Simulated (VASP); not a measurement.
# NO on Al(100): which site?

Aim: adsorption energies of NO on the high-symmetry sites of Al(100), at a coverage of 1/4.

Program: VASP 6.6.1. Level of theory: PBE; plane waves and PAW (Al), in the first sound run; inputs show where later runs differ. Results are calculated unless marked as measured.

## Step 1: The starting structure

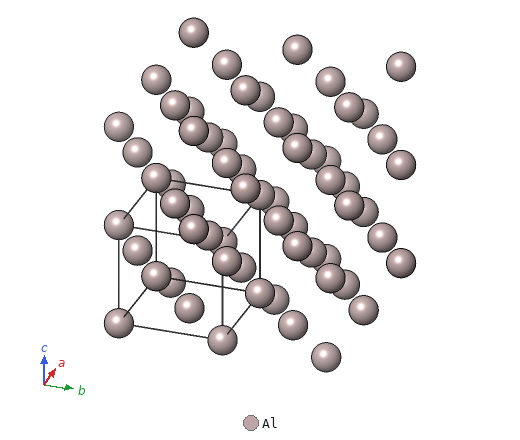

The starting structure, seen from a free direction (aluminium light grey). 2×2×2 cells are drawn. This picture shows the conventional cell, with its axes. Some periodic images of atoms are drawn too.

## Step 2: The bulk reference, job relaxation, k-mesh 16×16×16

The bulk crystal is relaxed first, so that the slabs are cut at this functional's lattice.

INCAR reads:

```
SYSTEM = Al
PREC = Accurate
ENCUT = 570
EDIFF = 1E-06
NELM = 120
ISMEAR = 1
SIGMA = 0.15
LREAL = .FALSE.
ALGO = Normal
GGA = PE
NBANDS = 7
LORBIT = 11
LWAVE = .FALSE.
LCHARG = .FALSE.
KPAR = 4
LASPH = .TRUE.
IBRION = 2
NSW = 30
ISIF = 3
EDIFFG = -0.01
POTIM = 0.4
```

POSCAR reads:

```
Al
1.0
    0.0000000000      2.0250000000      2.0250000000
    2.0250000000      0.0000000000      2.0250000000
    2.0250000000      2.0250000000      0.0000000000
Al
1
Direct
    0.0000000000      0.0000000000      0.0000000000
```

KPOINTS reads:

```
Automatic mesh
0
Gamma
16 16 16
0 0 0
```

PAW data sets: Al (PBE family, release 64).

Launch:

```console
> mpirun -np 4 vasp_std
```

The program printed:

```text
[banner, memory and clock lines left out]
running    4 mpi-ranks, on    1 nodes
 distrk:  each k-point on    1 cores,    4 groups
 distr:  one band on    1 cores,    1 groups

 POSCAR found type information on POSCAR Al
 POSCAR found :  1 types and       1 ions
 LDA part: xc-table for (Slater+PW92), standard interpolation
 POSCAR, INCAR and KPOINTS ok, starting setup
 FFT: planning ... GRIDC
 FFT: planning ... GRID_SOFT
 FFT: planning ... GRID
 WAVECAR not read
 entering main loop
       N       E                     dE             d eps       ncg     rms          rms(c)
DAV:   1    -0.213096213322E+01   -0.21310E+01   -0.91812E+02  2030   0.256E+02
DAV:   2    -0.376249213531E+01   -0.16315E+01   -0.15798E+01  2674   0.220E+01
DAV:   3    -0.377356858147E+01   -0.11076E-01   -0.11070E-01  2919   0.207E+00
DAV:   4    -0.377358860284E+01   -0.20021E-04   -0.20020E-04  2982   0.791E-02
DAV:   5    -0.377358862741E+01   -0.24572E-07   -0.24845E-07  2877   0.188E-03    0.129E+00
DAV:   6    -0.376060369681E+01    0.12985E-01   -0.16959E-03  2695   0.224E-01    0.751E-01
DAV:   7    -0.375113098369E+01    0.94727E-02   -0.50975E-03  2597   0.364E-01    0.146E-01
DAV:   8    -0.375112600047E+01    0.49832E-05   -0.15425E-05  3164   0.318E-02    0.765E-03
DAV:   9    -0.375112450618E+01    0.14943E-05   -0.82221E-07  2786   0.453E-03    0.722E-04
DAV:  10    -0.375112410611E+01    0.40007E-06   -0.36631E-09  1869   0.475E-04
   1 F= -.37511241E+01 E0= -.37513433E+01  d E =-.375112E+01
 curvature:   0.00 expect dE= 0.000E+00 dE for cont linesearch  0.000E+00
 trial: gam= 0.00000 g(F)=  0.916E-67 g(S)=  0.481E-03 ort = 0.000E+00 (trialstep = 0.100E+01)
 search vector abs. value=  0.481E-03
 bond charge predicted
       N       E                     dE             d eps       ncg     rms          rms(c)
DAV:   1    -0.375140224931E+01   -0.27774E-03   -0.28051E-03  2534   0.238E-01    0.414E-02
DAV:   2    -0.375139109706E+01    0.11152E-04   -0.16456E-05  2772   0.336E-02    0.166E-02
DAV:   3    -0.375138372710E+01    0.73700E-05   -0.25363E-06  2646   0.741E-03    0.448E-03
DAV:   4    -0.375138356683E+01    0.16026E-06   -0.17836E-07  1323   0.195E-03
   2 F= -.37513836E+01 E0= -.37516051E+01  d E =-.259461E-03
 trial-energy change:   -0.000259  1 .order   -0.000257   -0.000481   -0.000032
 step:   1.0713(harm=  1.0713)  dis= 0.00000  next Energy=    -3.751382 (dE=-0.258E-03)
 reached required accuracy - stopping structural energy minimisation
```

Elapsed: 5.6 s, on 4 MPI ranks of Intel Xeon Platinum 8259CL at 2.50GHz (Skylake/Cascade Lake), shared host; peak memory 0.54 GiB.

Lines that name or quote the potential files are left out of all logs, and their timing lines are given in words.

From OUTCAR (step 2):

```text
ion  position               nearest neighbor table
   1  0.000  0.000  0.000-

  LATTYP: Found a face centered cubic cell.
 ALAT       =     4.0500000000

 Subroutine GETGRP returns: Found 48 space group operations
 (whereof 48 operations were pure point group operations)

The static configuration has the point symmetry O_h .

 Found    145 irreducible k-points:

   k-points           NKPTS =    145   k-points in BZ     NKDIM =    145   number of bands    NBANDS=      7

   dimension x,y,z NGX =    24 NGY =   24 NGZ =   24
   dimension x,y,z NGXF=    48 NGYF=   48 NGZF=   48

   ENCUT  =  570.0 eV  41.89 Ry    6.47 a.u.   5.57  5.57  5.57*2*pi/ulx,y,z

   NELECT =       3.0000    total number of electrons

 k-points in reciprocal lattice and weights: Automatic mesh
   0.00000000  0.00000000  0.00000000       0.000
   0.06250000  0.00000000  0.00000000       0.002
   0.12500000  0.00000000  0.00000000       0.002
   0.18750000  0.00000000  0.00000000       0.002
   0.25000000  0.00000000  0.00000000       0.002
   0.31250000  0.00000000  0.00000000       0.002
   0.37500000  0.00000000  0.00000000       0.002
   0.43750000  0.00000000  0.00000000       0.002
   0.50000000  0.00000000  0.00000000       0.001
[...]
-0.31250000  0.50000000  0.18750000       0.003
  -0.25000000  0.50000000  0.25000000       0.001

 average (electrostatic) potential at core
       1 -72.6156

 E-fermi :   8.0495

 k-point     1 :       0.0000    0.0000    0.0000
  band No.  band energies     occupation
      1      -3.1311      2.00000
      2      20.6347      0.00000
      3      20.6347      0.00000
      4      20.6347      0.00000
      5      22.1339      0.00000
      6      22.1339      0.00000
    ...

 k-point     2 :       0.0625    0.0000    0.0000
  band No.  band energies     occupation
      1      -3.0248      2.00000
      2      18.8481      0.00000
      3      20.2608      0.00000
      4      20.2608      0.00000
      5      22.6728      0.00000
      6      22.6728      0.00000
    ...

 k-point     3 :       0.1250    0.0000    0.0000
  band No.  band energies     occupation
      1      -2.7065      2.00000
      2      16.3302      0.00000
      3      19.6915      0.00000
      4      19.6915      0.00000
      5      22.7372      0.00000
      6      23.6765      0.00000
    ...

  Total       -0.0042930     -0.0042930     -0.0042930      0.0000000     -0.0000000      0.0000000
  in kB       -0.4172694     -0.4172694     -0.4172694      0.0000000     -0.0000000      0.0000000
  external PRESSURE =      -0.4172694 kB  Pullay stress =       0.0000000 kB

  energy-cutoff  :      570.00
  volume of cell :       16.48
      direct lattice vectors                 reciprocal lattice vectors
    -0.000000000  2.019960334  2.019960334    -0.247529613  0.247529613  0.247529613
     2.019960334 -0.000000000  2.019960334     0.247529613 -0.247529613  0.247529613
     2.019960334  2.019960334  0.000000000     0.247529613  0.247529613 -0.247529613

 POSITION                                       TOTAL-FORCE (eV/Angst)
 -----------------------------------------------------------------------------------
      2.01996      2.01996      0.00000         0.000000      0.000000     -0.000000
 -----------------------------------------------------------------------------------
    total drift:                               -0.000000     -0.000000     -0.000000

  FREE ENERGIE OF THE ION-ELECTRON SYSTEM (eV)
  ---------------------------------------------------
  free  energy   TOTEN  =        -3.7513835668 eV

  energy  without entropy=       -3.7520482024  energy(sigma->0) =       -3.75160511

 reached required accuracy - stopping structural energy minimisation

 total charge
# of ion       s       p       d       tot
------------------------------------------
    1        0.429   0.339   0.000   0.768

[... 3 further parts left out ...]
```

CONTCAR:

```
Al
   1.00000000000000
    -0.0000000000000000    2.0199603338676311    2.0199603338676311
     2.0199603338676311   -0.0000000000000000    2.0199603338676311
     2.0199603338676311    2.0199603338676311    0.0000000000000000
  Al
     1
Direct
     0.0000000000000000    0.0000000000000000    1.0000000000000000
```

This run has no spin polarisation. Its electron count is odd, so without a moment it is a metal by construction. The run keeps the 48 symmetry operations of its start, so it cannot find a distortion of lower symmetry.

The steps of the relaxation:

```csv
step,energy less that of the first step (eV),largest force (eV/Å),pressure (GPa),volume (Å³)
1,0.0000,0.0000,-0.62,16.61
2,-0.0003,0.0000,-0.04,16.48
```

```csv
"conventional cell, symmetrised",before,after,change
a (Å),4.050,4.040,-0.2 %
b (Å),4.050,4.040,-0.2 %
c (Å),4.050,4.040,-0.2 %
volume (Å³/atom),16.61,16.48,-0.7 %
```

The relaxed structure:

```xyz
1
Lattice="0.0000 2.0200 2.0200 2.0200 0.0000 2.0200 2.0200 2.0200 0.0000" Properties=species:S:1:pos:R:3 pbc="T T T"
Al    0.0000    0.0000    0.0000
```

Numbers from this step:

- electronic cycles: 14
- electrons: 3
- free energy (TOTEN): -3.751 eV
- energy at zero smearing: -3.752 eV
- Fermi energy: 8.050 eV
- metallic: yes

The run ended after 2 ionic steps, 0.000 eV below its first step, once forces and stress met EDIFFG = -0.01.

Energy at zero smearing: -3.75161 eV.

## Step 3: The bulk reference, job self-consistent run, k-mesh 20×20×20

INCAR reads:

```
SYSTEM = Al
PREC = Normal
ENCUT = 440
EDIFF = 1E-06
NELM = 120
ISMEAR = 1
SIGMA = 0.15
LREAL = .FALSE.
ALGO = Fast
GGA = PE
NBANDS = 7
LORBIT = 11
LWAVE = .FALSE.
LCHARG = .FALSE.
KPAR = 4
LASPH = .TRUE.
```

POSCAR reads:

```
Al
1.0
    0.0000000000      2.0199603339      2.0199603339
    2.0199603339      0.0000000000      2.0199603339
    2.0199603339      2.0199603339      0.0000000000
Al
1
Direct
    0.0000000000      0.0000000000      0.0000000000
```

KPOINTS reads:

```
Automatic mesh
0
Gamma
20 20 20
0 0 0
```

Launch:

```console
> mpirun -np 4 vasp_std
```

The program printed:

```text
[... set-up lines as in an earlier step ...]
 entering main loop
       N       E                     dE             d eps       ncg     rms          rms(c)
DAV:   1    -0.252975561125E+01   -0.25298E+01   -0.74841E+02  3745   0.194E+02
DAV:   2    -0.375970933947E+01   -0.12300E+01   -0.11981E+01  4858   0.194E+01
DAV:   3    -0.376778213380E+01   -0.80728E-02   -0.80637E-02  4956   0.170E+00
DAV:   4    -0.376779583280E+01   -0.13699E-04   -0.13700E-04  5474   0.610E-02
[...]
RMM:   8    -0.374508337581E+01   -0.14646E-04   -0.15538E-04  3942   0.869E-02    0.239E-02
RMM:   9    -0.374508549891E+01   -0.21231E-05   -0.24109E-05  4050   0.343E-02    0.119E-02
RMM:  10    -0.374508493755E+01    0.56136E-06   -0.52109E-06  4131   0.161E-02
   1 F= -.37450849E+01 E0= -.37449895E+01  d E =-.286446E-03
```

Run time: 2.8 s. Hardware: 4 MPI ranks; peak memory 0.47 GiB.

OUTCAR, selected parts (step 3):

```text
  Total       -0.0035976     -0.0035976     -0.0035976      0.0000000      0.0000000     -0.0000000
  in kB       -0.3496775     -0.3496775     -0.3496775      0.0000000      0.0000000     -0.0000000
  external PRESSURE =      -0.3496775 kB  Pullay stress =       0.0000000 kB

 POSITION                                       TOTAL-FORCE (eV/Angst)
 -----------------------------------------------------------------------------------
      0.00000      0.00000      0.00000        -0.000000     -0.000000     -0.000000
 -----------------------------------------------------------------------------------
    total drift:                                0.000000      0.000000      0.000000

  FREE ENERGIE OF THE ION-ELECTRON SYSTEM (eV)
  ---------------------------------------------------
  free  energy   TOTEN  =        -3.7450849376 eV

  energy  without entropy=       -3.7447984920  energy(sigma->0) =       -3.74498946

[... 3 further parts left out ...]
[key lines of the parts left out:]
E-fermi :   8.0681
```

Numbers from this step:

| Property | Result |
| --- | --- |
| electronic cycles | 10 |
| free energy (TOTEN) | -3.745 eV |
| energy at zero smearing | -3.745 eV |
| Fermi energy | 8.068 eV |

Energy at zero smearing: -3.74499 eV.

The run ends at a pressure of -0.03 GPa.

[end of part 1 of 8]

[Lines on the potential files, build, host, timing and source positions are cut from VASP's logs without a mark.]

[Logs are printed without paths, hosts, clocks, repeated set-up lines and the standing remarks that a program may print on its own settings, such as how far it seeks lower states.]

[Hosts, paths, dates, database ids (printed as entryN), source tags and the programs' standing remarks are cut or masked in the printed files.]

[Runs that stopped without an error message from VASP are left out.]

[In band tables of VASP the shares of atoms and orbitals are scaled to a sum of 1 inside the atoms' spheres.]
